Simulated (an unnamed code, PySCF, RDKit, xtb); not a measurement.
# YN2H4Cl: which of the isomers drawn lies lowest?, part 2 of 2

Which of a sample of isomers of YN2H4Cl is the most stable in the gas at 298.15 K, and what are its properties? The sample is small against all isomers, and the most stable one of this formula need not be in it. One structure proposed beforehand is put among the starts (marked given), to see whether the search confirms or beats it.

xtb, the unnamed code and PySCF; isolated molecules.

## 11. The ranking

Energies in kcal/mol from c614d; G adds the thermal terms to the CCSD(T)/def2-SVP + MP2/def2-TZVPP - MP2/def2-SVP energy. The columns left of the relaxed level are at the tight-binding geometries.

| label | SMILES | spin | GFN2-xTB | HF/STO-3G | r2SCAN-D4/def2-SVP | PBE0-D4/def2-SVP | HF/def2-SVP | MP2/def2-SVP | CCSD(T)/def2-SVP + MP2/def2-TZVPP - MP2/def2-SVP | G | share at equilibrium | T1 |
| --- | --- | --- | --- | --- | --- | --- | --- | --- | --- | --- | --- | --- |
| c614d | [NH2][Y]([NH2])[Cl] ‡ | singlet | 0.0 | 0.0 | 0.0 | 0.0 | 0.0 | 0.0 | 0.0 | 0.0 | 100.0 % | 0.014 |

‡ marks the bonded skeleton alone, with all bonds drawn single: no Lewis structure was assigned that passes a check against the bond lengths.

Lowest found: c614d, `[NH2][Y]([NH2])[Cl]` ‡, a singlet of point group C2v. Bond lengths: Cl1–Y4 2.491 Å, N2–Y4 2.126 Å, N3–Y4 2.126 Å, N2–H5 1.021 Å, N2–H6 1.020 Å, N3–H7 1.021 Å, N3–H8 1.020 Å. Angles: Cl1–Y4–N2 122.2°, Cl1–Y4–N3 122.2°, N2–Y4–N3 115.6°, Y4–N2–H5 126.8°, Y4–N2–H6 127.5°, Y4–N3–H7 126.8°, Y4–N3–H8 127.5°, H5–N2–H6 105.7°, H7–N3–H8 105.7°.

```xyz
8

Cl    2.8372    3.3870   -0.7096
N     0.2348    0.3583   -1.3622
N     1.7608    0.4821    1.8928
Y     1.5725    1.3482   -0.0394
H    -0.3164   -0.4771   -1.1627
H     0.0078    0.6156   -2.3231
H     1.2795   -0.3480    2.2404
H     2.3467    0.8043    2.6635
```

‡ marks the bonded skeleton alone, with all bonds drawn single: no Lewis structure was assigned that passes a check against the bond lengths.

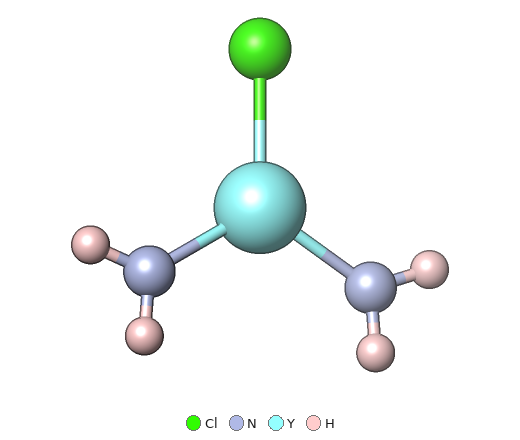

The lowest structure found, seen from a chosen angle (chlorine green, nitrogen light blue, yttrium light teal, hydrogen pink).

## 12. Density, orbitals and dipole (PBE0/def2-TZVPD)

Input file input.yaml:

```yaml
crystal:
  periodic: [false, false, false]
  atoms:
    - symbol: Cl
      position_ang: [2.837219, 3.386984, -0.709638]
    - symbol: N
      position_ang: [0.234753, 0.358277, -1.362177]
    - symbol: "N"
      position_ang: [1.760777, 0.482072, 1.892836]
    - symbol: "Y"
      position_ang: [1.572513, 1.348166, -0.039417]
    - symbol: H
      position_ang: [-0.316397, -0.477129, -1.162715]
    - symbol: H
      position_ang: [0.007826, 0.615559, -2.323126]
    - symbol: H
      position_ang: [1.279537, -0.348019, 2.240407]
    - symbol: H
      position_ang: [2.346673, 0.804320, 2.663542]
basis:
  gaussian:
    orbitals: def2-TZVPD
hamiltonian:
  xc: {name: PBE0}
output:
  forces: true
  orbitals: {seedname: orbitals}
```

Run with:

```bash
$ dft run input.yaml --threads 2 --pin off --max-ram 5220MiB --events-out events.jsonl --progress --plain --runs-dir runs
```

What it wrote, cut to the lines that bear on the results:

```text
Warning: RAYON_NUM_THREADS=2 ignored (pool sized by the plan → 2); use --threads N
Functional definition: PBE0
  name "PBE0"
[...]
1252 factors; their error is unknown
[...]
mean field -16609.06508766 eV, -610.3718839427 hartree, gradient 1.7e-5 eV, S^2 0.000000; 0 other end points of the search recorded, 0 dependent functions left out
[...]
reference -16609.06513964 eV, -610.3718858531 hartree; 23, 23 occupied and 173, 173 virtual orbitals, 1252 factors
Total energy: -16609.06513964 eV, -610.3718858531 hartree
Atom 0 at     2.837219     3.386984    -0.709638 Å, force     0.024942     0.040527    -0.013355 eV/Å
Atom 1 at     0.234753     0.358277    -1.362177 Å, force    -0.262532    -0.189297    -0.262681 eV/Å
Atom 2 at     1.760777     0.482072     1.892836 Å, force     0.040740    -0.166144     0.379607 eV/Å
Atom 3 at     1.572513     1.348166    -0.039417 Å, force     0.001850     0.001868    -0.000517 eV/Å
Atom 4 at    -0.316397    -0.477129    -1.162715 Å, force     0.154118     0.221378    -0.035795 eV/Å
Atom 5 at     0.007826     0.615559    -2.323126 Å, force     0.072641    -0.054897     0.258031 eV/Å
Atom 6 at     1.279537    -0.348019     2.240407 Å, force     0.119149     0.218829    -0.108676 eV/Å
Atom 7 at     2.346673     0.804320     2.663542 Å, force    -0.150907    -0.072263    -0.216614 eV/Å
Dipole moment:    -0.336649    -0.541548     0.178288 e Å
```

Run time: 6.3 s. Hardware: 2 threads of Intel Xeon Platinum 8488C (Sapphire Rapids), shared host.

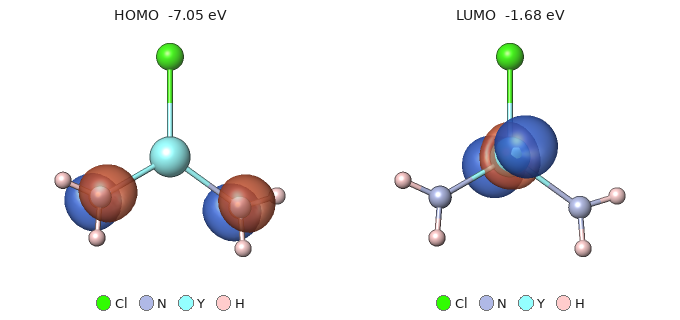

Frontier orbitals of this run, surfaces at ±0.2 Å^-3/2.

## 13. Frequencies after a tight-binding relaxation (GFN2-xTB)

Input file start.xyz:

```xyz
8
c614d
Cl     2.837219     3.386984    -0.709638
N      0.234753     0.358277    -1.362177
N      1.760777     0.482072     1.892836
Y      1.572513     1.348166    -0.039417
H     -0.316397    -0.477129    -1.162715
H      0.007826     0.615559    -2.323126
H      1.279537    -0.348019     2.240407
H      2.346673     0.804320     2.663542
```

Run with:

```bash
$ xtb start.xyz --gfn 2 --ohess tight
```

What it wrote, cut to the lines that bear on the results:

```text
* xtb version 6.7.1
[...]
          :  # basis functions                  32          :
[...]
          :  # electrons                        24          :
[...]
          :  Hamiltonian                  GFN2-xTB          :
[...]
          :  net charge                          0          :
          :  unpaired electrons                  0          :
[...]
   *** convergence criteria satisfied after 60 iterations ***
[...]
   *** GEOMETRY OPTIMIZATION CONVERGED AFTER 13 ITERATIONS ***
[...]
   *** convergence criteria satisfied after 3 iterations ***
[...]
         ::                     SUMMARY                     ::
         :::::::::::::::::::::::::::::::::::::::::::::::::::::
         :: total energy             -13.674959652723 Eh    ::
         :: gradient norm              0.000263384807 Eh/a0 ::
         :: HOMO-LUMO gap              0.593378542208 eV    ::
         ::.................................................::
         :: SCC energy               -13.758362564031 Eh    ::
         :: -> isotropic ES            0.053930769045 Eh    ::
         :: -> anisotropic ES          0.003890504081 Eh    ::
         :: -> anisotropic XC          0.002447232156 Eh    ::
         :: -> dispersion             -0.003862797730 Eh    ::
         :: repulsion energy           0.083402911308 Eh    ::
         :: add. restraining           0.000000000000 Eh    ::
         :: total charge              -0.000000000001 e     ::
         :::::::::::::::::::::::::::::::::::::::::::::::::::::
[...]
        12        2.0000           -0.3701268             -10.0717 (HOMO)
        13        0.0000           -0.3483201              -9.4783 (LUMO)
[...]
     #   Z          covCN         q      C6AA      α(0)
     1  17 Cl       0.721    -0.321   109.158    15.980
     2   7 N        2.456    -0.440    31.609     8.349
     3   7 N        2.456    -0.440    31.610     8.349
     4  39 Y        2.298     0.553   327.574    42.242
     5   1 H        0.878     0.158     1.344     1.815
     6   1 H        0.894     0.167     1.289     1.776
     7   1 H        0.878     0.158     1.344     1.815
     8   1 H        0.894     0.167     1.289     1.776
[...]
          | TOTAL ENERGY              -13.674959652677 Eh   |
          | TOTAL ENTHALPY            -13.620026901676 Eh   |
          | TOTAL FREE ENERGY         -13.663404432202 Eh   |
          | GRADIENT NORM               0.000263388255 Eh/α |
[...]
```

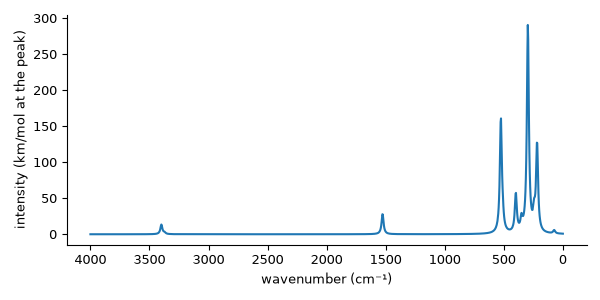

Harmonic infrared spectrum, unscaled, lines broadened by 10 cm⁻¹.

## 14. Electronic excitations (TD-PBE0/def2-SVPD)

An in-house driver calls PySCF's response routines at TD-PBE0/def2-SVPD; it has no typed input.

What it wrote:

```text
coarse grid: 34448 points
cycle   1  E = -609.0660410518  dE = -4.477e+00  |g| = 1.830e+00  |ddm| = 7.056e+00
cycle   2  E = -609.2361304981  dE = -1.701e-01  |g| = 1.652e+00  |ddm| = 5.086e+00
cycle   3  E = -610.0851008090  dE = -8.490e-01  |g| = 1.737e-01  |ddm| = 2.331e+00
cycle   4  E = -610.0879402356  dE = -2.839e-03  |g| = 1.527e-01  |ddm| = 4.509e-01
cycle   5  E = -610.0932184774  dE = -5.278e-03  |g| = 5.095e-02  |ddm| = 1.873e-01
cycle   6  E = -610.0937992460  dE = -5.808e-04  |g| = 6.596e-03  |ddm| = 4.862e-02
cycle   7  E = -610.0938107883  dE = -1.154e-05  |g| = 1.514e-03  |ddm| = 1.458e-02
cycle   8  E = -610.0938114040  dE = -6.157e-07  |g| = 4.010e-04  |ddm| = 3.037e-03
final grid: 69264 points
cycle   9  E = -610.0938902269  dE = -7.536e-08  |g| = 4.524e-04  |ddm| = 2.498e-03
cycle  10  E = -610.0938902102  dE =  1.666e-08  |g| = 5.290e-04  |ddm| = 1.319e-03
cycle  11  E = -610.0938902798  dE = -6.955e-08  |g| = 1.211e-04  |ddm| = 7.156e-04
cycle  12  E = -610.0938902831  dE = -3.362e-09  |g| = 7.693e-06  |ddm| = 1.111e-04
cycle  13  E = -610.0938902832  dE = -1.489e-11  |g| = 3.265e-06  |ddm| = 1.570e-05
converged SCF energy = -610.0938902832

Static polarisability (au): isotropic 72.756, principal 59.558 78.357 80.353

Singlet excitations
state   eV       nm        f      main configurations
  1   4.1026    302.2   0.06365   H->L 0.99
  2   4.2018    295.1   0.00000   H-1->L 0.99
  3   5.4630    227.0   0.00496   H-2->L 0.99
  4   5.6110    221.0   0.02152   H-3->L 0.99
  5   5.6736    218.5   0.00088   H->L+1 0.93
  6   5.7860    214.3   0.02533   H-1->L+1 0.91
  7   5.8279    212.7   0.02635   H->L+2 0.77, H->L+4 0.15
  8   5.9824    207.2   0.00000   H-1->L+2 0.74, H-1->L+4 0.17

Triplet excitations (Tamm-Dancoff, eV): 3.9084 4.0471 5.2206
```

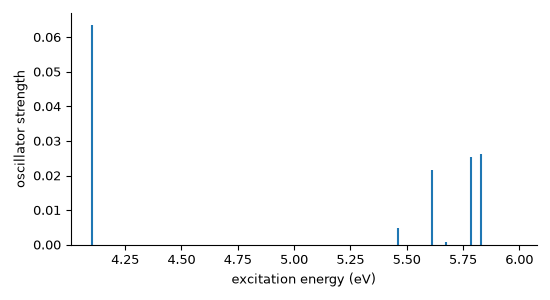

Vertical excitations as sticks.

The roots found:

| excited state | energy (eV) | strength |
| --- | --- | --- |
| 1 | 4.103 | 0.0636 |
| 2 | 4.202 | 0.0000 |
| 3 | 5.463 | 0.0050 |
| 4 | 5.611 | 0.0215 |
| 5 | 5.674 | 0.0009 |
| 6 | 5.786 | 0.0253 |
| 7 | 5.828 | 0.0263 |
| 8 | 5.982 | 0.0000 |

## 15. The cation at the same geometry (PBE0/def2-TZVPD)

Input file input.yaml:

```yaml
crystal:
  periodic: [false, false, false]
  atoms:
    - {symbol: Cl, position_ang: [2.837219, 3.386984, -0.709638]}
    - {symbol: N, position_ang: [0.234753, 0.358277, -1.362177]}
    - {symbol: "N", position_ang: [1.760777, 0.482072, 1.892836]}
    - {symbol: "Y", position_ang: [1.572513, 1.348166, -0.039417]}
    - {symbol: H, position_ang: [-0.316397, -0.477129, -1.162715]}
    - {symbol: H, position_ang: [0.007826, 0.615559, -2.323126]}
    - {symbol: H, position_ang: [1.279537, -0.348019, 2.240407]}
    - {symbol: H, position_ang: [2.346673, 0.804320, 2.663542]}
basis:
  gaussian:
    orbitals: def2-TZVPD
total_charge: 1
magnetization:
  spin_polarized: true
  initial_magnetization: 1
hamiltonian:
  xc: {name: PBE0}
```

Run with:

```bash
$ dft run input.yaml --threads 2 --pin off --max-ram 5220MiB --events-out events.jsonl --progress --plain --runs-dir runs
```

What it wrote:

```text
Warning: RAYON_NUM_THREADS=2 ignored (pool sized by the plan → 2); use --threads N
[... 2 set-up lines as earlier in the session ...]
  parameter a = 0.25
  parameter kappa = 0.804
  parameter beta = 0.06672455060314922
  exchange = (1 - a)*pbe_x(kappa = kappa, mu = beta*pi^2/3) + a*exact_x
  correlation = pbe_c(beta = beta)
1252 factors; their error is unknown
mean field evaluation 1: about -16570.6465 eV, gradient 8.4e1 eV
mean field evaluation 2: about -16431.7220 eV, gradient 1.5e2 eV
mean field evaluation 4: about -16596.9700 eV, gradient 2.4e1 eV
mean field evaluation 8: about -16600.1241 eV, gradient 1.7e0 eV
mean field evaluation 16: about -16600.1875 eV, gradient 2.6e-3 eV
mean field evaluation 32: about -16600.0115 eV, gradient 1.9e0 eV
mean field -16600.18747652 eV, -610.0456377509 hartree, gradient 3.6e-5 eV, S^2 0.776104; 8 other end points of the search recorded, 0 dependent functions left out
reference -16600.18752531 eV, -610.0456395437 hartree; 23, 22 occupied and 173, 174 virtual orbitals, 1252 factors
Total energy: -16600.18752531 eV, -610.0456395437 hartree
```

It took 22 s on 2 threads of Intel Xeon Platinum 8488C (Sapphire Rapids), shared host; peak memory 0.64 GiB.

Difference from the parent: 8.88 eV.

## 16. The anion at the same geometry (PBE0/def2-TZVPD)

Input file input.yaml:

```yaml
crystal:
  periodic: [false, false, false]
  atoms:
    - {symbol: Cl, position_ang: [2.837219, 3.386984, -0.709638]}
    - {symbol: "N", position_ang: [0.234753, 0.358277, -1.362177]}
    - {symbol: N, position_ang: [1.760777, 0.482072, 1.892836]}
    - {symbol: Y, position_ang: [1.572513, 1.348166, -0.039417]}
    - {symbol: H, position_ang: [-0.316397, -0.477129, -1.162715]}
    - {symbol: H, position_ang: [0.007826, 0.615559, -2.323126]}
    - {symbol: H, position_ang: [1.279537, -0.348019, 2.240407]}
    - {symbol: H, position_ang: [2.346673, 0.804320, 2.663542]}
basis:
  gaussian:
    orbitals: def2-TZVPD
total_charge: -1
magnetization:
  spin_polarized: true
  initial_magnetization: 1
hamiltonian:
  xc: pbe0
scf:
  lower_state_search: "off"
```

Run with:

```bash
$ dft run input.yaml --threads 2 --pin off --max-ram 5220MiB --events-out events.jsonl --progress --plain --runs-dir runs
```

What it wrote, cut to the lines that bear on the results:

```text
Warning: RAYON_NUM_THREADS=2 ignored (pool sized by the plan → 2); use --threads N
[... 2 set-up lines as earlier in the session ...]
[...]
1252 factors; their error is unknown
[...]
mean field -16609.46244881 eV, -610.3864866956 hartree, gradient 6.4e-6 eV, S^2 0.752266; 0 other end points of the search recorded, 0 dependent functions left out
reference -16609.46249855 eV, -610.3864885236 hartree; 24, 23 occupied and 172, 173 virtual orbitals, 1252 factors
Total energy: -16609.46249855 eV, -610.3864885236 hartree
Checks for a lower state left out: stability, starts, cluster_reference, orbital_swaps, neighbouring_geometries, increment
```

Run time: 5.4 s. Hardware: 2 threads of Intel Xeon Platinum 8488C (Sapphire Rapids), shared host; peak memory 0.53 GiB.

Parent less the species with the added electron: 0.40 eV.

## 17. The triplet at the same geometry (PBE0/def2-TZVPD)

Input file input.yaml:

```yaml
crystal:
  periodic: [false, false, false]
  atoms:
    - {symbol: Cl, position_ang: [2.837219, 3.386984, -0.709638]}
    - {symbol: N, position_ang: [0.234753, 0.358277, -1.362177]}
    - {symbol: "N", position_ang: [1.760777, 0.482072, 1.892836]}
    - {symbol: "Y", position_ang: [1.572513, 1.348166, -0.039417]}
    - {symbol: H, position_ang: [-0.316397, -0.477129, -1.162715]}
    - {symbol: H, position_ang: [0.007826, 0.615559, -2.323126]}
    - {symbol: H, position_ang: [1.279537, -0.348019, 2.240407]}
    - {symbol: H, position_ang: [2.346673, 0.804320, 2.663542]}
basis:
  gaussian:
    orbitals: def2-TZVPD
magnetization:
  spin_polarized: true
  initial_magnetization: 2
hamiltonian:
  xc: pbe0
```

Run with:

```bash
$ dft run input.yaml --threads 2 --pin off --max-ram 5220MiB --events-out events.jsonl --progress --plain --runs-dir runs
```

What it wrote, cut to the lines that bear on the results:

```text
Warning: RAYON_NUM_THREADS=2 ignored (pool sized by the plan → 2); use --threads N
[... 7 set-up lines as earlier in the session ...]
1252 factors; their error is unknown
mean field evaluation 1: about -16584.3638 eV, gradient 6.8e1 eV
mean field evaluation 2: about -16456.3505 eV, gradient 1.4e2 eV
mean field evaluation 4: about -16601.6504 eV, gradient 2.5e1 eV
mean field evaluation 8: about -16605.0778 eV, gradient 5.0e0 eV
mean field evaluation 16: about -16605.2624 eV, gradient 7.8e-3 eV
mean field evaluation 32: about -16605.0658 eV, gradient 5.7e0 eV
mean field -16605.26236545 eV, -610.2321364790 hartree, gradient 1.7e-5 eV, S^2 2.014325; 4 other end points of the search recorded, 0 dependent functions left out
reference -16605.26242949 eV, -610.2321388327 hartree; 24, 22 occupied and 172, 174 virtual orbitals, 1252 factors
Total energy: -16605.26242949 eV, -610.2321388327 hartree
```

It took 13 s on 2 threads of Intel Xeon Platinum 8488C (Sapphire Rapids), shared host; peak memory 0.6 GiB.

It lies 3.80 eV above the singlet.

## 18. What came out

This closing draws on all 2 parts.

| quantity | value |
| --- | --- |
| lowest structure found | [NH2][Y]([NH2])[Cl] ‡, singlet, C2v |
| funnel | 7 starts, 3 minima at GFN2-xTB, 4 screening runs, 3 relaxed, 1 ranked |
| harmonic wavenumbers, lowest and highest (PBE0-D4/def2-SVP) | 54 and 3620 cm⁻¹ |
| rotational constants, same geometry | 0.1491, 0.0674, 0.04642 cm⁻¹ |
| dipole moment (PBE0/def2-TZVPD) | 3.18 D |
| HOMO energy (PBE0/def2-TZVPD) | -7.05 eV |
| LUMO energy (PBE0/def2-TZVPD) | -1.68 eV |
| HOMO–LUMO gap (PBE0/def2-TZVPD) | 5.37 eV |
| lowest excitation (TD-PBE0/def2-SVPD) | 4.10 eV (f = 0.064) |
| lowest triplet excitation, same level, Tamm-Dancoff | 3.91 eV |
| vertical ionisation energy | 8.88 eV |
| vertical electron affinity | 0.40 eV |
| vertical triplet less singlet | +3.80 eV |

**Reading.** The lowest structure found is `[NH2][Y]([NH2])[Cl]` ‡. Only this structure reached the final ranking, so no rival was compared at the last level. Spin-orbit coupling, which matters for elements this heavy, is left out. The structure proposed beforehand is the winner. The search is not exhaustive (a finite list of starts, one conformer a finalist), so a lower isomer can't be ruled out. Only 1 drawn pattern was tried, so whole families of isomers are missing, and the result ranks this sample alone.

‡ marks the bonded skeleton alone, with all bonds drawn single: no Lewis structure was assigned that passes a check against the bond lengths.
